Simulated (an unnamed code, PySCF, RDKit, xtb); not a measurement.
# Which structure has the formula As2?, part 2 of 2

Given the formula As2 and nothing else, which arrangement of the atoms is the most stable in the gas at 298.15 K, and what are its properties?

xtb, the unnamed code and PySCF; isolated molecules. Earlier steps stand in the parts before.

## Step 14: Electronic excitations (TD-CAM-B3LYP/def2-SVPD)

An in-house driver calls PySCF's response routines at TD-CAM-B3LYP/def2-SVPD; it has no typed input.

What it wrote:

```text
coarse grid: 14664 points
cycle   1  E = -4471.4417376460  dE = -1.419e+00  |g| = 2.423e-01  |ddm| = 1.897e+00
cycle   2  E = -4471.4442890514  dE = -2.551e-03  |g| = 1.841e-01  |ddm| = 3.169e-01
cycle   3  E = -4471.4467653478  dE = -2.476e-03  |g| = 9.150e-03  |ddm| = 1.189e-01
cycle   4  E = -4471.4467907940  dE = -2.545e-05  |g| = 2.854e-03  |ddm| = 2.395e-02
cycle   5  E = -4471.4467938428  dE = -3.049e-06  |g| = 2.392e-04  |ddm| = 7.454e-03
final grid: 26152 points
cycle   6  E = -4471.4467600741  dE = -4.168e-08  |g| = 1.142e-04  |ddm| = 7.077e-04
cycle   7  E = -4471.4467600784  dE = -4.281e-09  |g| = 5.093e-05  |ddm| = 3.292e-04
cycle   8  E = -4471.4467600792  dE = -8.486e-10  |g| = 6.744e-06  |ddm| = 6.301e-05
converged SCF energy = -4471.4467600792

Static polarisability (au): isotropic 58.190, principal 44.260 44.260 86.052

Singlet excitations
state   eV       nm        f      main configurations
  1   2.6847    461.8   0.00000   H->L 0.49, H-1->L+1 0.49
  2   3.1884    388.9   0.00000   H-1->L+1 0.50, H->L 0.50
  3   3.1884    388.9   0.00000   H-1->L 0.50, H->L+1 0.50
  4   3.7331    332.1   0.00000   H-2->L 0.96
  5   3.7331    332.1   0.00000   H-2->L+1 0.96
  6   5.4389    228.0   0.19514   H->L+1 0.41, H-1->L 0.41, H-2->L+2 0.13
  7   6.8511    181.0   0.00000   H-1->L+2 0.96
  8   6.8511    181.0   0.00000   H->L+2 0.96

Triplet excitations (Tamm-Dancoff, eV): 1.9524 2.3034 2.3034
```

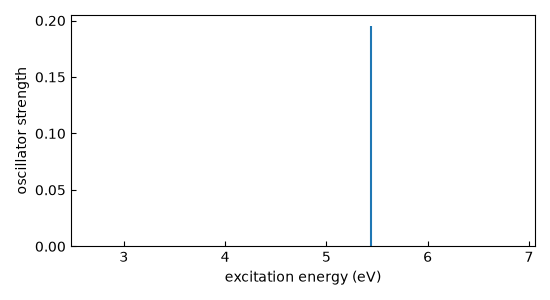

Vertical excitations as sticks.

The roots found:

```tsv
excited state	energy (eV)	strength
1	2.685	0.0000
2	3.188	0.0000
3	3.188	0.0000
4	3.733	0.0000
5	3.733	0.0000
6	5.439	0.1951
7	6.851	0.0000
8	6.851	0.0000
```

## Step 15: NMR shieldings (GIAO PBE0/pcSseg-1)

An in-house driver calls PySCF's response routines at GIAO PBE0/pcSseg-1; it has no typed input.

What it wrote:

```text
coarse grid: 14664 points
cycle   1  E = -4470.7177183491  dE = -1.543e+00  |g| = 9.257e-01  |ddm| = 1.877e+00
cycle   2  E = -4470.7247136272  dE = -6.995e-03  |g| = 6.200e-01  |ddm| = 4.492e-01
cycle   3  E = -4470.7445726947  dE = -1.986e-02  |g| = 9.532e-02  |ddm| = 2.804e-01
cycle   4  E = -4470.7451916626  dE = -6.190e-04  |g| = 9.293e-03  |ddm| = 6.299e-02
cycle   5  E = -4470.7452176785  dE = -2.602e-05  |g| = 5.556e-04  |ddm| = 1.238e-02
cycle   6  E = -4470.7452177420  dE = -6.346e-08  |g| = 6.942e-05  |ddm| = 6.864e-04
final grid: 26152 points
cycle   7  E = -4470.7452565847  dE = -2.173e-09  |g| = 8.139e-05  |ddm| = 1.941e-04
cycle   8  E = -4470.7452565847  dE = -4.457e-11  |g| = 8.375e-05  |ddm| = 1.007e-04
cycle   9  E = -4470.7452565852  dE = -4.438e-10  |g| = 1.791e-06  |ddm| = 4.127e-05
converged SCF energy = -4470.7452565852

GIAO shielding tensors (ppm)
atom      isotropic    diamagn.    paramagn.     s11        s22        s33       span
  0 As    -505.826    2879.056   -3384.883  -2201.933  -2201.932   2886.386   5088.319
  1 As    -505.826    2879.056   -3384.883  -2201.933  -2201.932   2886.386   5088.319
```

Isotropic shieldings, averaged over atoms that the bond graph makes equivalent (absolute, not shifts):

```tsv
atoms	shielding (ppm)
As1, As2	-505.8
```

## Step 16: The cation at the same geometry (PBE0/def2-TZVPD)

The input, input.yaml:

```yaml
crystal:
  periodic: [false, false, false]
  atoms:
    - symbol: As
      position_ang: [0.000000, 0.000000, -1.050188]
    - symbol: As
      position_ang: [0.000000, 0.000000, 1.050188]
basis:
  gaussian:
    orbitals: def2-TZVPD
total_charge: 1
magnetization:
  spin_polarized: true
  initial_magnetization: 1
hamiltonian:
  xc: pbe0
```

On the command line:

```bash
$ dft run input.yaml --threads 1 --pin off --max-ram 2610MiB --events-out events.jsonl --progress --plain --runs-dir runs
```

What it wrote:

```text
Warning: RAYON_NUM_THREADS=1 ignored (pool sized by the plan → 1); use --threads N
[... 2 set-up lines as earlier in the session ...]
  parameter a = 0.25
  parameter kappa = 0.804
  parameter beta = 0.06672455060314922
  exchange = (1 - a)*pbe_x(kappa = kappa, mu = beta*pi^2/3) + a*exact_x
  correlation = pbe_c(beta = beta)
683 factors; integrals over basis functions are off by at most 8.2e-4 eV
mean field evaluation 1: about -121657.5484 eV, gradient 1.1e1 eV
mean field evaluation 2: about -121657.9774 eV, gradient 8.2e0 eV
mean field evaluation 4: about -121658.2788 eV, gradient 3.3e-1 eV
mean field evaluation 8: about -121658.3178 eV, gradient 5.2e-3 eV
mean field evaluation 16: about -121658.3178 eV, gradient 3.2e-5 eV
mean field -121658.31782985 eV, -4470.8607172773 hartree, gradient 1.1e-5 eV, S^2 0.752597; 2 other end points of the search recorded, 0 dependent functions left out
reference -121658.31784976 eV, -4470.8607180091 hartree; 33, 32 occupied and 75, 76 virtual orbitals, 683 factors
Total energy: -121658.31784976 eV, -4470.8607180091 hartree
```

It took 21 s on 1 thread of AMD EPYC (Zen 3), shared host.

Difference from the parent: 9.70 eV.

## Step 17: The anion at the same geometry (PBE0/def2-TZVPD)

The input, input.yaml:

```yaml
crystal:
  periodic: [false, false, false]
  atoms:
    - {symbol: As, position_ang: [0.000000, 0.000000, -1.050188]}
    - {symbol: As, position_ang: [0.000000, 0.000000, 1.050188]}
basis:
  gaussian: {orbitals: def2-TZVPD}
total_charge: -1
magnetization: {spin_polarized: true, initial_magnetization: 1}
hamiltonian: {xc: pbe0}
scf: {lower_state_search: off}
```

On the command line:

```bash
$ dft run input.yaml --threads 1 --pin off --max-ram 2610MiB --events-out events.jsonl --progress --plain --runs-dir runs
```

What it wrote, cut to the lines that bear on the results:

```text
Warning: RAYON_NUM_THREADS=1 ignored (pool sized by the plan → 1); use --threads N
[... 2 set-up lines as earlier in the session ...]
[...]
683 factors; integrals over basis functions are off by at most 8.2e-4 eV
[...]
mean field -121668.72351745 eV, -4471.2431192433 hartree, gradient 8.2e-6 eV, S^2 0.755103; 0 other end points of the search recorded, 0 dependent functions left out
reference -121668.72353888 eV, -4471.2431200311 hartree; 34, 33 occupied and 74, 75 virtual orbitals, 683 factors
Total energy: -121668.72353888 eV, -4471.2431200311 hartree
Checks for a lower state left out: stability, starts, cluster_reference, orbital_swaps, neighbouring_geometries, increment
```

It took 9 s on 1 thread of AMD EPYC (Zen 3), shared host.

Parent less the species with the added electron: 0.71 eV.

## Step 18: The triplet at the same geometry (PBE0/def2-TZVPD)

The input, input.yaml:

```yaml
basis:
  gaussian:
    orbitals: def2-TZVPD
crystal:
  periodic: [false, false, false]
  atoms:
    - {symbol: As, position_ang: [0.000000, 0.000000, -1.050188]}
    - {symbol: As, position_ang: [0.000000, 0.000000, 1.050188]}
magnetization:
  spin_polarized: true
  initial_magnetization: 2
hamiltonian:
  xc: {name: PBE0}
```

On the command line:

```bash
$ dft run input.yaml --threads 1 --pin off --max-ram 2610MiB --events-out events.jsonl --progress --plain --runs-dir runs
```

What it wrote, cut to the lines that bear on the results:

```text
Warning: RAYON_NUM_THREADS=1 ignored (pool sized by the plan → 1); use --threads N
[... 7 set-up lines as earlier in the session ...]
683 factors; integrals over basis functions are off by at most 8.2e-4 eV
mean field evaluation 1: about -121665.0009 eV, gradient 8.3e0 eV
mean field evaluation 2: about -121665.1794 eV, gradient 4.4e0 eV
mean field evaluation 4: about -121665.2227 eV, gradient 1.7e-1 eV
mean field evaluation 8: about -121665.2576 eV, gradient 4.9e-3 eV
mean field evaluation 16: about -121665.6373 eV, gradient 2.4e0 eV
mean field evaluation 32: about -121665.6974 eV, gradient 4.2e0 eV
mean field evaluation 64: about -121665.0936 eV, gradient 5.8e0 eV
mean field -121665.84501022 eV, -4471.1373360539 hartree, gradient 3.0e-5 eV, S^2 2.008220; 7 other end points of the search recorded, 0 dependent functions left out
reference -121665.84503045 eV, -4471.1373367973 hartree; 34, 32 occupied and 74, 76 virtual orbitals, 683 factors
Total energy: -121665.84503045 eV, -4471.1373367973 hartree
```

It took 57 s on 1 thread of AMD EPYC (Zen 3), shared host.

It lies 2.17 eV above the singlet.

## Step 19: Stability of the closed-shell solution (PBE0/def2-SVP)

The input, geometry.xyz:

```xyz
2

As     0.000000     0.000000    -1.050188
As     0.000000     0.000000     1.050188
```

The input, input.py:

```python
from pyscf import gto, dft

mol = gto.M(
    atom='geometry.xyz',
    verbose=3,
    charge=0,
    spin=0,
    max_memory=1860,
    basis='def2-svp',
)

ks = dft.RKS(mol)
ks.xc = 'pbe0'
ks = ks.density_fit(auxbasis='def2-universal-jkfit')
ks.grids.level = 3
ks.max_cycle = 100
ks.kernel()
if not ks.converged:
    ks = ks.newton().run(ks.mo_coeff, ks.mo_occ)

e_tot = ks.e_tot
print(f'total energy: {e_tot:.8f} hartree')
mo_i, mo_e, stable_i, stable_e = ks.stability(internal=True, external=True, return_status=True)
print('stable: internal', stable_i, 'external', stable_e)
```

On the command line:

```bash
$ OMP_NUM_THREADS=1 python input.py
```

What it wrote:

```text
converged SCF energy = -4470.66508640989
total energy: -4470.66508641 hartree
<class 'pyscf.df.df_jk.DFRKS'> wavefunction is stable in the internal stability analysis
<class 'pyscf.df.df_jk.DFRKS'> wavefunction is stable in the real -> complex stability analysis
<class 'pyscf.df.df_jk.DFRKS'> wavefunction is stable in the RHF/RKS -> UHF/UKS stability analysis
stable: internal True external True
```

## Step 20: Outcome

The summary covers parts 1 to 2.

```
                                                      quantity                                                                  value
                                        lowest structure found                                                [As]#[As], singlet, D∞h
                                                 next finalist                          [As]#[As], triplet, 47.0 kcal/mol higher in G
                     share at equilibrium, among the finalists                                                                100.0 %
                                                        funnel  3 starts, 1 minima at GFN2-xTB, 2 screening runs, 2 relaxed, 2 ranked
harmonic wavenumbers, lowest and highest (PBE0-D3(BJ)/pcseg-1)                                                       466 and 466 cm⁻¹
                           rotational constants, same geometry                                                             0.102 cm⁻¹
                               dipole moment (PBE0/def2-TZVPD)                                                                 0.00 D
                                 HOMO energy (PBE0/def2-TZVPD)                                                               -7.46 eV
                                 LUMO energy (PBE0/def2-TZVPD)                                                               -2.70 eV
                               HOMO–LUMO gap (PBE0/def2-TZVPD)                                                                4.76 eV
                    lowest excitation (TD-CAM-B3LYP/def2-SVPD)                                                    2.68 eV (f = 0.000)
           lowest triplet excitation, same level, Tamm-Dancoff                                                                1.95 eV
                                    vertical ionisation energy                                                                9.70 eV
                                    vertical electron affinity                                                                0.71 eV
                                 vertical triplet less singlet                                                               +2.17 eV
```

**Reading.** `[As]#[As]` comes out lowest. The margin of 47.0 kcal/mol over the next finalist is beyond the usual error of the last level; it says nothing of structures that weren't ranked. r2SCAN-D4/def2-SVP, PBE0-D3(BJ)/pcseg-1, HF/def2-TZVPP and MP2/def2-TZVPP already put its bonding pattern lowest among the structures in one piece. A large T1 diagnostic among the finalists warns that one reference determinant may not suffice. It concerns: the finalist [As]#[As] (triplet). Two atoms have one connectivity; only another electronic state could lie lower.
